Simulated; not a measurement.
Geometry relaxation, with input and output: BH₅SO

System: BH₅SO.
Method: RKS PBE/def2-SVP.

The input holds or restrains some coordinates. It belongs to a series of runs on one base structure; here: pulled along the bonds that form and break, towards end A. Figures and captions count atoms from 1; the log counts them from 0 in places.

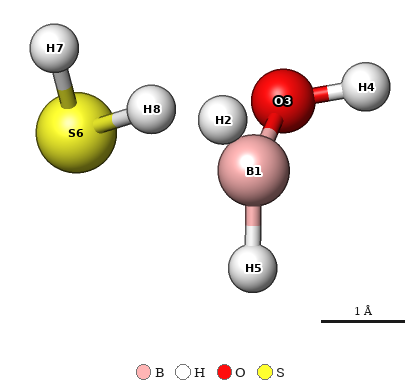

The structure as given in the input (ball-and-stick view, seen at a tilt; atoms are numbered from 1 in the order of the input). Bond lengths as drawn: B–H 1.19 Å, B–O 1.41 Å, H–O 1.01 Å and H–S 1.40 to 1.55 Å.

**The input**
```yaml
crystal:
  periodic: [false, false, false]
  atoms:
    - { symbol: B, position_ang: [0.0, 0.0, 0.0] }
    - { symbol: H, position_ang: [0.0, 0.0, 1.54] }
    - { symbol: O, position_ang: [1.2211, 0.0, -0.705] }
    - { symbol: H, position_ang: [1.5209, -0.9519, -0.8599] }
    - { symbol: H, position_ang: [-1.0305, 0.0, -0.595] }
    - { symbol: S, position_ang: [0.0982, 2.076, 0.6906] }
    - { symbol: H, position_ang: [0.6507, 2.1151, 1.9763] }
    - { symbol: H, position_ang: [0.0413, 0.8741, 1.6662] }
basis:
  gaussian: { orbitals: def2-SVP }
hamiltonian:
  xc: pbe
relax:
  f_tol: 0.15
  max_steps: 25
  restrain:
    - { distance: [0, 5], at: 3.09, k: 30.0 }
    - { distance: [7, 1], at: 1.86, k: 30.0 }
    - { distance: [0, 1], at: 1.19, k: 30.0 }
    - { distance: [7, 5], at: 1.4, k: 30.0 }
```

Run as:
```bash
dft run input.yaml --threads 1 --pin off --max-ram 2048MiB --backend cpu --events-out ev --progress --plain --runs-dir out
```

**What the program printed**
```
The last accepted step is kept in [file] (removed where the run ends without a failure and the disk answers)
Engine: dft, aarch64-unknown-linux-gnu
Functional definition: PBE
  parameter kappa = 0.804
  parameter beta = 0.06672455060314922
  exchange = pbe_x(kappa = kappa, mu = beta*pi^2/3)
  correlation = pbe_c(beta = beta)
792 factors; their error is unknown
mean field evaluation 1: about -13619.3866 eV, gradient 4.9e1 eV
mean field evaluation 2: about -13583.2881 eV, gradient 1.3e2 eV
mean field evaluation 4: about -13623.9525 eV, gradient 6.7e0 eV
mean field evaluation 8: about -13624.0761 eV, gradient 2.1e-1 eV
mean field evaluation 16: about -13624.0437 eV, gradient 8.4e-5 eV
mean field -13624.04366339 eV, -500.6743699211 hartree, gradient 1.0e-5 eV, S^2 0.000000; 0 other end points of the search recorded, 0 dependent functions left out
the calculation of the forces begins
reference -13624.04369231 eV, -500.6743709841 hartree; 17, 17 occupied and 54, 54 virtual orbitals, 792 factors
relax step   1: F+E_penalty+E_count = -13624.04366339 eV  Δ(F+E_penalty+E_count) = +0.000e0 eV  max|allowed force component| = 3.549e0 eV/Å  E_restraint = 28.60415316 eV  max|allowed force component, restraints' pulls added| = 3.249e1 eV/Å  Δτ_max = 0.0000 Å  (28 SCF iters, accepted)
  distance B 0 - S 5 = 2.1901 Å
  distance H 7 - H 1 = 0.8841 Å
  distance B 0 - H 1 = 1.5400 Å
  distance H 7 - S 5 = 1.5491 Å
these checks for a lower state are left out or cut short: starts, cluster_reference, orbital_swaps, neighbouring_geometries, increment
792 factors; their error is unknown
mean field -13624.58105003 eV, -500.6941185159 hartree, gradient 1.1e-5 eV, S^2 0.000000; 0 other end points of the search recorded, 0 dependent functions left out
[... from here on the field's lines of each further geometry are left out, up to the last ...]
relax step   2: F+E_penalty+E_count = -13624.58105003 eV  Δ(F+E_penalty+E_count) = -5.374e-1 eV  max|allowed force component| = 1.923e0 eV/Å  E_restraint = 12.98506174 eV  max|allowed force component, restraints' pulls added| = 2.120e1 eV/Å  Δτ_max = 0.1949 Å  (32 SCF iters, accepted)
relax step   3: F+E_penalty+E_count = -13624.75757585 eV  Δ(F+E_penalty+E_count) = -1.765e-1 eV  max|allowed force component| = 2.630e0 eV/Å  E_restraint = 3.35742609 eV  max|allowed force component, restraints' pulls added| = 9.787e0 eV/Å  Δτ_max = 0.1949 Å  (30 SCF iters, accepted)
relax step   4: F+E_penalty+E_count = -13625.31599969 eV  Δ(F+E_penalty+E_count) = -5.584e-1 eV  max|allowed force component| = 2.160e0 eV/Å  E_restraint = 0.15317513 eV  max|allowed force component, restraints' pulls added| = 1.802e0 eV/Å  Δτ_max = 0.1941 Å  (30 SCF iters, accepted)
relax step   5: F+E_penalty+E_count = -13626.08892434 eV  Δ(F+E_penalty+E_count) = -7.729e-1 eV  max|allowed force component| = 1.510e0 eV/Å  E_restraint = 0.03549870 eV  max|allowed force component, restraints' pulls added| = 1.757e0 eV/Å  Δτ_max = 0.1950 Å  (31 SCF iters, accepted)
relax step   6: F+E_penalty+E_count = -13626.49638744 eV  Δ(F+E_penalty+E_count) = -4.075e-1 eV  max|allowed force component| = 1.367e0 eV/Å  E_restraint = 0.02434010 eV  max|allowed force component, restraints' pulls added| = 1.276e0 eV/Å  Δτ_max = 0.2000 Å  (30 SCF iters, accepted)
relax step   7: F+E_penalty+E_count = -13626.78790840 eV  Δ(F+E_penalty+E_count) = -2.915e-1 eV  max|allowed force component| = 1.655e0 eV/Å  E_restraint = 0.00964403 eV  max|allowed force component, restraints' pulls added| = 1.655e0 eV/Å  Δτ_max = 0.1949 Å  (31 SCF iters, accepted)
relax step   8: F+E_penalty+E_count = -13626.87111152 eV  Δ(F+E_penalty+E_count) = -8.320e-2 eV  max|allowed force component| = 1.696e0 eV/Å  E_restraint = 0.00869521 eV  max|allowed force component, restraints' pulls added| = 1.693e0 eV/Å  Δτ_max = 0.1999 Å  (31 SCF iters, accepted)
relax step   9: F+E_penalty+E_count = -13626.95314836 eV  Δ(F+E_penalty+E_count) = -8.204e-2 eV  max|allowed force component| = 5.377e-1 eV/Å  E_restraint = 0.00807175 eV  max|allowed force component, restraints' pulls added| = 3.532e-1 eV/Å  Δτ_max = 0.0924 Å  (27 SCF iters, accepted)
the calculation of the forces begins
reference -13626.95575930 eV, -500.7813874718 hartree; 17, 17 occupied and 54, 54 virtual orbitals, 792 factors
relax step  10: F+E_penalty+E_count = -13626.95572866 eV  Δ(F+E_penalty+E_count) = -2.580e-3 eV  max|allowed force component| = 5.722e-1 eV/Å  E_restraint = 0.00713418 eV  max|allowed force component, restraints' pulls added| = 1.003e-1 eV/Å  Δτ_max = 0.0439 Å  (26 SCF iters, accepted)
  distance B 0 - S 5 = 3.0919 Å
  distance H 7 - H 1 = 1.8645 Å
  distance B 0 - H 1 = 1.2054 Å
  distance H 7 - S 5 = 1.3854 Å
792 factors; their error is unknown
mean field evaluation 96: about -13626.9845 eV, gradient 2.8e-1 eV
```

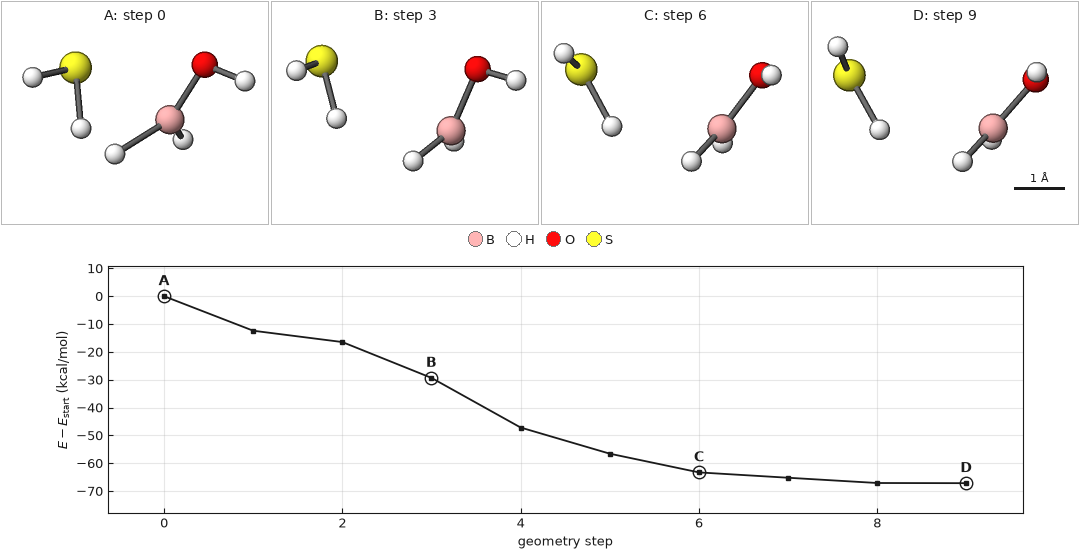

Frames of the restrained relaxation (ball-and-stick view, seen at a tilt) above the curves, on which the letters mark them (the first geometry is step 0 here and step 1 in the log).

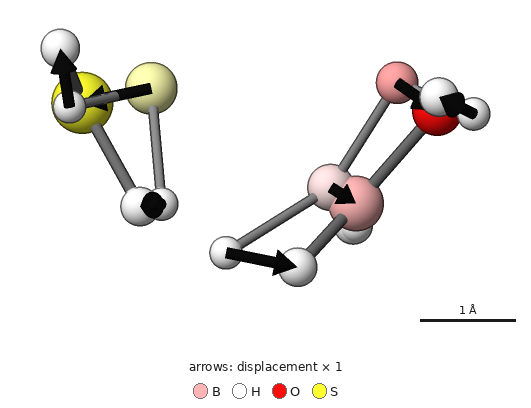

Start (faint) and end (solid) with the displacements as black arrows, at true length (ball-and-stick view, seen at a tilt). The two geometries are laid on each other by the best rigid fit. The energy falls by 67.2 kcal/mol in 9 geometry steps. Largest force component: 3.5 eV/Å at the start, 0.57 eV/Å at the end. H2 moves most after the best rigid fit: 0.77 Å. By element the largest moves are H 0.77 Å, S 0.74 Å, O 0.53 Å, B 0.32 Å. Among the contacts that change: B1–H2 1.540 → 1.205 Å, S6–H8 1.549 → 1.385 Å, B1–O3 1.410 → 1.357 Å, S6–H7 1.400 → 1.362 Å. Among the angles that change: H7–S6–H8 57.2° → 91.2°, B1–O3–H4 109.5° → 114.2°, O3–B1–H5 120.0° → 115.9°. (Atoms are counted from 1 in the order of the input.)

```
mean field -13626.95572866 eV, -500.7813863459 hartree, gradient 2.5e-5 eV, S^2 0.000000; 1 other end points of the search recorded, 0 dependent functions left out
the calculation of the forces begins
reference -13626.95575930 eV, -500.7813874718 hartree; 17, 17 occupied and 54, 54 virtual orbitals, 792 factors
Total energy: -13626.95575930 eV, -500.7813874718 hartree
Atom 0 at    -0.056780    -0.291082    -0.102611 Å, force    -0.029324     0.059722    -0.572210 eV/Å
Atom 1 at    -0.018274    -0.592561     1.063845 Å, force     0.051458    -0.231627     0.430673 eV/Å
Atom 2 at     1.016094    -0.448379    -0.918113 Å, force     0.084935    -0.008886    -0.030206 eV/Å
Atom 3 at     1.819898    -0.763077    -0.465580 Å, force    -0.068715     0.003377     0.037126 eV/Å
Atom 4 at    -1.084390     0.074458    -0.640624 Å, force    -0.011625    -0.003313     0.050690 eV/Å
Atom 5 at    -0.071409     2.478303     1.272128 Å, force    -0.076931    -0.350957     0.147275 eV/Å
Atom 6 at     1.160142     2.495793     1.852606 Å, force     0.013874    -0.006208    -0.003975 eV/Å
Atom 7 at    -0.263580     1.159845     1.651548 Å, force     0.036328     0.537892    -0.059372 eV/Å
Dipole moment:     0.455067    -0.202559     0.313344 e Å
```

**Trajectory as extended XYZ (Å, eV, eV/Å), 10 frames, from step=1 to step=10**
```
8
Properties=species:S:1:pos:R:3:forces:R:3 step=1 energy=-13624.04366
B     0.0000    0.0000    0.0000    2.6630   2.3813   0.9094
H     0.0000    0.0000    1.5400   -0.1471  -3.5486  -0.8399
O     1.2211    0.0000   -0.7050   -0.3277  -2.4982   0.7294
H     1.5209   -0.9519   -0.8599   -0.3238   1.2259   0.0516
H    -1.0305    0.0000   -0.5950   -0.9413  -0.2902   0.5670
S     0.0982    2.0760    0.6906   -0.4155   2.7319  -0.3245
H     0.6507    2.1151    1.9763    0.4012   0.1946  -0.7765
H     0.0413    0.8741    1.6662   -0.9088  -0.1968  -0.3165
8
Properties=species:S:1:pos:R:3:forces:R:3 step=2 energy=-13624.58105
B     0.0093   -0.1244    0.0197    1.4123   1.9234   1.3080
H    -0.0078   -0.1720    1.4487    0.0093  -1.4442  -1.6928
O     1.2155   -0.0199   -0.6953   -0.5909  -1.9206   0.5436
H     1.5242   -0.9483   -0.8634    0.1276   0.6561   0.0318
H    -1.0350   -0.0048   -0.5861   -0.3962  -0.1890   0.4447
S     0.0954    2.2329    0.7444   -0.5016   0.3141   0.7018
H     0.6608    2.1201    1.9824    0.9709   1.0389   0.1956
H     0.0393    1.0297    1.6629   -1.0314  -0.3787  -1.5328
8
Properties=species:S:1:pos:R:3:forces:R:3 step=3 energy=-13624.75758
B     0.0120   -0.2683    0.0403    0.4222   2.6303   0.0439
H    -0.0074   -0.3264    1.3297    0.0954  -1.0898  -0.9242
O     1.2009   -0.0421   -0.6873   -0.9021  -1.6255   0.5869
H     1.5323   -0.9453   -0.8636    0.6193   0.0831  -0.1267
H    -1.0343   -0.0063   -0.5803    0.0610  -0.5557   0.4784
S     0.0891    2.3620    0.8131   -0.5636  -0.4117   0.4785
H     0.6825    2.1443    1.9974    1.5792   1.5494   1.0004
H     0.0267    1.1955    1.6638   -1.3115  -0.5801  -1.5373
8
Properties=species:S:1:pos:R:3:forces:R:3 step=4 energy=-13625.31600
B    -0.0148   -0.3392    0.0074    1.5472   2.1598  -0.4615
H     0.0073   -0.4745    1.2051    0.0021  -0.9541   0.5064
O     1.1778   -0.1001   -0.7023   -1.0726  -1.1903   0.2130
H     1.5625   -0.9789   -0.8569    0.7548  -0.0671   0.0275
H    -1.0095   -0.0546   -0.5631   -1.0622  -0.1549  -0.3210
S     0.0627    2.5082    0.9339   -0.2808  -0.8597   0.7345
H     0.7816    2.2530    2.0451    1.4098   1.4143   0.5713
H    -0.0661    1.2996    1.6441   -1.2984  -0.3481  -1.2702
8
Properties=species:S:1:pos:R:3:forces:R:3 step=5 energy=-13626.08892
B     0.0129   -0.3042    0.0006   -0.3054   1.2339  -1.4750
H     0.0442   -0.5665    1.1870    0.0367  -0.5209   0.2173
O     1.1745   -0.1616   -0.7642   -1.0580  -0.9887   0.1689
H     1.6236   -1.0289   -0.8165    0.4718   0.3358   0.2965
H    -1.1015   -0.0716   -0.6016    0.9696  -0.1279   0.7469
S     0.0302    2.5857    1.0633    0.0701  -1.5103   1.1002
H     0.9187    2.3853    2.0863    0.4130   0.8374  -0.1830
H    -0.2010    1.2752    1.5584   -0.5978   0.7406  -0.8719
8
Properties=species:S:1:pos:R:3:forces:R:3 step=6 energy=-13626.49639
B    -0.0298   -0.3114   -0.0269   -0.0760   1.0193  -1.3671
H     0.0205   -0.5915    1.1497    0.0395  -0.5741   0.2625
O     1.1016   -0.1961   -0.8192   -0.6496  -1.2757   0.0747
H     1.7292   -0.9398   -0.6718    0.0919   0.7286   0.3403
H    -1.1211   -0.0443   -0.6064    0.6982  -0.0420   0.5968
S     0.0112    2.5504    1.1137    0.1401  -1.2102   0.8994
H     1.0360    2.4096    2.0161    0.0858   0.5097  -0.2705
H    -0.2458    1.2363    1.5579   -0.3299   0.8443  -0.5362
8
Properties=species:S:1:pos:R:3:forces:R:3 step=7 energy=-13626.78791
B    -0.0497   -0.2942   -0.0625    0.3711   0.2864  -1.3424
H     0.0299   -0.5942    1.1033    0.1276  -0.3528   0.3291
O     1.0195   -0.3265   -0.9384    0.9945  -1.6550   1.5612
H     1.8016   -0.8516   -0.5179   -1.5032   1.4194  -0.8576
H    -1.1150   -0.0048   -0.5883    0.0759   0.1248   0.2054
S    -0.0131    2.5284    1.1849    0.3331  -0.7209   0.6355
H     1.1079    2.4503    1.9914   -0.3177   0.1955  -0.3455
H    -0.2795    1.2060    1.5408   -0.0814   0.7027  -0.1857
8
Properties=species:S:1:pos:R:3:forces:R:3 step=8 energy=-13626.87111
B    -0.0388   -0.2918   -0.1110   -1.6959   0.2089   0.7301
H    -0.0266   -0.6552    1.0414    0.1013  -0.0825   0.5219
O     0.9967   -0.4911   -0.8985    1.2324   0.2251  -1.2953
H     1.8032   -0.6860   -0.4059    0.3867  -0.3988   0.1060
H    -1.0654    0.1610   -0.5751   -0.0349  -0.1194  -0.1907
S    -0.0991    2.4689    1.2840    0.0793  -0.3384   0.1375
H     1.1633    2.4874    1.8054   -0.0927   0.0007  -0.0202
H    -0.2317    1.1202    1.5729    0.0237   0.5043   0.0108
8
Properties=species:S:1:pos:R:3:forces:R:3 step=9 energy=-13626.95315
B    -0.0541   -0.2919   -0.1133    0.1306   0.1104  -0.5106
H    -0.0012   -0.6050    1.0520    0.0505  -0.2510   0.3931
O     1.0303   -0.4382   -0.9273   -0.3532   0.0372   0.1052
H     1.8014   -0.7721   -0.4394    0.1291  -0.0379   0.0116
H    -1.0982    0.0932   -0.6034    0.0688  -0.0352  -0.0934
S    -0.0728    2.4775    1.2618   -0.0429  -0.3640   0.1604
H     1.1505    2.4982    1.8618   -0.0074   0.0028  -0.0178
H    -0.2542    1.1515    1.6210    0.0245   0.5377  -0.0485
8
Properties=species:S:1:pos:R:3:forces:R:3 step=10 energy=-13626.95573
B    -0.0568   -0.2911   -0.1026   -0.0293   0.0597  -0.5722
H    -0.0183   -0.5926    1.0638    0.0515  -0.2316   0.4307
O     1.0161   -0.4484   -0.9181    0.0849  -0.0089  -0.0302
H     1.8199   -0.7631   -0.4656   -0.0687   0.0034   0.0371
H    -1.0844    0.0745   -0.6406   -0.0116  -0.0033   0.0507
S    -0.0714    2.4783    1.2721   -0.0769  -0.3510   0.1473
H     1.1601    2.4958    1.8526    0.0139  -0.0062  -0.0040
H    -0.2636    1.1598    1.6515    0.0363   0.5379  -0.0594
```

**Results in brief**

| quantity | value |
| --- | --- |
| outcome | converged under the restraints of the input |
| total energy | −13626.9558 eV |
| mean-field energy | −13626.9558 eV |
| largest force (length of the vector) at the end, held atoms and coordinates included | 0.576 eV/Å |
| hardware | 1 thread of Arm Neoverse V1, 24 GiB of memory available, shared host |
| wall time | 19 s |
| peak memory | 0.13 GiB |
